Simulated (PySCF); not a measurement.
# One shape, several levels: triplet [AlH4]−

Aim: a comparison of 5 runs (U-r2SCAN/STO-3G, UM06-2X/STO-3G, UPBE0/STO-3G, NEVPT2(4,4)/STO-3G, ROCCSD(T)/STO-3G) of triplet [AlH4]−. Input form: a Python script.

The results are computed with PySCF 2.14.0.

12 further runs of the same task are left out: 1 that didn't finish, 11 set aside as unsound or not needed.

## 1. The structure to begin with

[AlH4]−: 5 atoms, total charge -1, spin state triplet. SMILES of the parent species: `[H][Al-]([H])([H])[H]`. Geometry: a GFN2-xTB relaxation, a rough one for these elements and not checked as a minimum. That shape belongs to the parent species and isn't relaxed for this state.

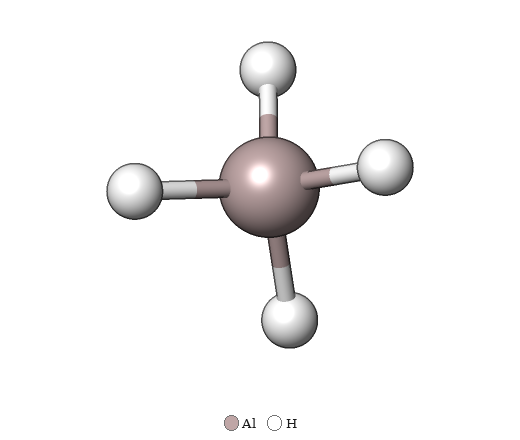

Viewed from a chosen angle; aluminium light grey, hydrogen white.

## 2. A single-point energy at U-r2SCAN/STO-3G (run 1)

input.py reads:

```python
from pyscf import gto, dft

mol = gto.Mole()
mol.atom = '''
Al      -0.001450      -0.001080      -0.000010
H        0.012860      -0.019320       1.627070
H        1.530040       0.013000      -0.552880
H       -0.773910       1.334120      -0.520140
H       -0.767540      -1.326720      -0.554050
'''
mol.max_memory = 1860
mol.charge = -1
mol.basis = 'sto-3g'
mol.spin = 2
mol.verbose = 3
mol.build()

mf = dft.UKS(mol)
mf.xc = 'r2scan'
mf.conv_tol = 1e-10
mf.grids.level = 5
mf.kernel()
if not mf.converged:
    mf = mf.newton().run(mf.mo_coeff, mf.mo_occ)

e_final = mf.e_tot
print(f'total energy: {e_final:.8f} hartree')
```

Run with:

```
OMP_NUM_THREADS=1 python input.py
```

The program printed:

```text
WARN: HOMO 0.188049058648424 >= LUMO -0.295671945568839

WARN: HOMO 0.5267654954393 >= LUMO 0.20978035506266

WARN: HOMO 0.56185014707196 >= LUMO 0.171903259292523

WARN: HOMO 0.563513329297651 >= LUMO 0.177880861145603

WARN: HOMO 0.56172640883144 >= LUMO 0.171654133670726

WARN: HOMO 0.558169249897422 >= LUMO 0.176138123117217

WARN: HOMO 0.559505007992957 >= LUMO 0.173675126317604

WARN: HOMO 0.556128519635458 >= LUMO 0.176193128946503

WARN: HOMO 0.552292051889965 >= LUMO 0.179456031900816

WARN: HOMO 0.551828901557368 >= LUMO 0.178908249984137

WARN: HOMO 0.550507116800992 >= LUMO 0.17946997237644

WARN: HOMO 0.550188203489563 >= LUMO 0.18001398970095

WARN: HOMO 0.550239972912595 >= LUMO 0.180112909059394

WARN: HOMO 0.550226849390472 >= LUMO 0.180162482157991

WARN: HOMO 0.55023583633674 >= LUMO 0.180158849640937

WARN: HOMO 0.550238615450925 >= LUMO 0.180153604045041

WARN: HOMO 0.550238996466745 >= LUMO 0.180153307220859

WARN: HOMO 0.550238873945282 >= LUMO 0.180153555393938

WARN: HOMO 0.550238784010842 >= LUMO 0.180153405277445

converged SCF energy = -241.280491927838  <S^2> = 2.0000212  2S+1 = 3.0000141
total energy: -241.28049193 hartree
```

It took 6 s on 1 thread of Arm Neoverse V2, shared host; peak memory 0.19 GiB.

## 3. A single-point energy at UM06-2X/STO-3G (run 2)

geometry.xyz reads:

```xyz
5

Al    -0.001450    -0.001080    -0.000010
H      0.012860    -0.019320     1.627070
H      1.530040     0.013000    -0.552880
H     -0.773910     1.334120    -0.520140
H     -0.767540    -1.326720    -0.554050
```

input.py reads:

```python
from pyscf import gto, dft

mol = gto.M(
    atom='geometry.xyz',
    verbose=3,
    charge=-1,
    spin=2,
    max_memory=1860,
    basis='sto-3g',
)

myscf = dft.UKS(mol)
myscf.xc = 'm06-2x'
myscf.conv_tol = 1e-10
myscf.grids.level = 5
myscf.kernel()
if not myscf.converged:
    myscf = myscf.newton().run(myscf.mo_coeff, myscf.mo_occ)

e_final = myscf.e_tot
print('Final energy', e_final)
```

Run with:

```
OMP_NUM_THREADS=1 python input.py
```

The program printed:

```text
WARN: HOMO 0.23122065967229 >= LUMO -0.2994831901687

WARN: HOMO 0.482883213263339 >= LUMO 0.174511023728222

WARN: HOMO 0.4910603287627 >= LUMO 0.21575633032934

WARN: HOMO 0.484385050006346 >= LUMO 0.224224036255037

WARN: HOMO 0.479315950605817 >= LUMO 0.232593622719392

WARN: HOMO 0.475466615874351 >= LUMO 0.23976016807107

WARN: HOMO 0.469645944039399 >= LUMO 0.247078676241236

WARN: HOMO 0.4677386343123 >= LUMO 0.252219103235947

WARN: HOMO 0.466337218333479 >= LUMO 0.254265431688036

WARN: HOMO 0.467666204163215 >= LUMO 0.252321114995889

WARN: HOMO 0.466794854070283 >= LUMO 0.253297134571371

WARN: HOMO 0.466673099251669 >= LUMO 0.2534537515089

WARN: HOMO 0.466605941581158 >= LUMO 0.253525611377265

WARN: HOMO 0.466567011355419 >= LUMO 0.253566884218725

WARN: HOMO 0.466571672722886 >= LUMO 0.253560871221912

WARN: HOMO 0.466563905819233 >= LUMO 0.253570631219755

WARN: HOMO 0.46656347367669 >= LUMO 0.253572080836691

WARN: HOMO 0.466563633269298 >= LUMO 0.253571958705122

converged SCF energy = -241.307914193463  <S^2> = 2.0000155  2S+1 = 3.0000104
Final energy -241.30791419346338
```

Wall time 5.7 s (1 thread of Arm Neoverse V2, shared host); peak memory 0.19 GiB.

Runs 3 to 4 aren't shown in full; the table further down has their settings and results.

## 4. A single-point energy at ROCCSD(T)/STO-3G (run 5)

job.py reads:

```python
from pyscf import gto, cc

mol = gto.M(
    atom='''
Al    -0.002740    -0.002041    -0.000019
H      0.024302    -0.036510     3.074717
H      2.891357     0.024566    -1.044792
H     -1.462478     2.521121    -0.982922
H     -1.450440    -2.507137    -1.047003
''',
    charge=-1,
    basis='sto-3g',
    spin=2,
    max_memory=1860,
    unit='bohr',
    verbose=4,
)

mf = mol.ROHF()
mf.conv_tol = 1e-10
mf.kernel()
if not mf.converged:
    mf = mf.newton().run(mf.mo_coeff, mf.mo_occ)

mycc = cc.CCSD(mf, frozen=5)
mycc.kernel()
e_t = mycc.ccsd_t()
e_tot = mycc.e_tot + e_t
print(f'total energy: {e_tot:.8f} hartree')
```

Run with:

```
OMP_NUM_THREADS=1 python job.py
```

The program printed:

```text
PySCF version 2.14.0

[INPUT] num. atoms = 5
[INPUT] num. electrons = 18
[INPUT] charge = -1
[INPUT] spin (= nelec alpha-beta = 2S) = 2
[INPUT] symmetry False subgroup None
[INPUT] Mole.unit = bohr
[INPUT] Symbol           X                Y                Z      unit          X                Y                Z       unit  Magmom
[INPUT]  1 Al    -0.001449945558  -0.001080050687  -0.000010054367 AA   -0.002740000000  -0.002041000000  -0.000019000000 Bohr   0.0
[INPUT]  2 H      0.012860064580  -0.019320259971   1.627070166428 AA    0.024302000000  -0.036510000000   3.074717000000 Bohr   0.0
[INPUT]  3 H      1.530040233034   0.012999767363  -0.552880116552 AA    2.891357000000   0.024566000000  -1.044792000000 Bohr   0.0
[INPUT]  4 H     -0.773910029072   1.334119779172  -0.520139922512 AA   -1.462478000000   2.521121000000  -0.982922000000 Bohr   0.0
[INPUT]  5 H     -0.767539793807  -1.326719765054  -0.554050127365 AA   -1.450440000000  -2.507137000000  -1.047003000000 Bohr   0.0

[... 78 lines left out ...]
converged SCF energy = -240.677091539781
[... 1 line left out ...]
WARN: RCCSD method does not support ROHF method. ROHF object is converted to UHF object and UCCSD method is called.
[... 12 lines left out ...]
Init t2, MP2 energy = -0.0374624295467735
[... 25 lines left out ...]
UCCSD converged
[... 2 lines left out ...]
total energy: -240.76332175 hartree
```

Run time: 0.78 s. Hardware: 1 thread of Arm Neoverse V2, shared host; peak memory 0.12 GiB.

## 5. All runs side by side

```csv
run,level,integration grid,active selection,energy (Eh),HOMO energy (eV),⟨S²⟩,wall time
1,U-r2SCAN/STO-3G,5,–,-241.280492,14.97,2.000,6 s
2,UM06-2X/STO-3G,5,–,-241.307914,12.70,2.000,5.7 s
3,UPBE0/STO-3G,5,–,-241.185959,13.95,2.000,3.6 s
4,"NEVPT2(4,4)/STO-3G",–,mp2 natural orbitals,-240.759522,–,–,0.72 s
5,ROCCSD(T)/STO-3G,–,–,-240.763322,–,2.000,0.78 s
```

## 6. Outcome

| quantity | value |
| --- | --- |
| run 5: total energy | -240.76332 Eh |
| run 5: correlation energy (5 core orbitals frozen) | -86.2 mEh |
| run 5: (T) correction | -1.37 mEh |
| run 5: ⟨S²⟩ of the reference determinant | 2.000 |
| run 5: T1 diagnostic | 0.030 |

Totals of different functionals can't be ranked against each other. In runs 1, 2, 3, 4, 5 the HOMO lies above zero, so the outermost electron may be held by the basis alone. In runs 1, 2, 3, 4, 5 the basis is minimal, so the values are rough. All runs together took 17 s, the longest 6 s.
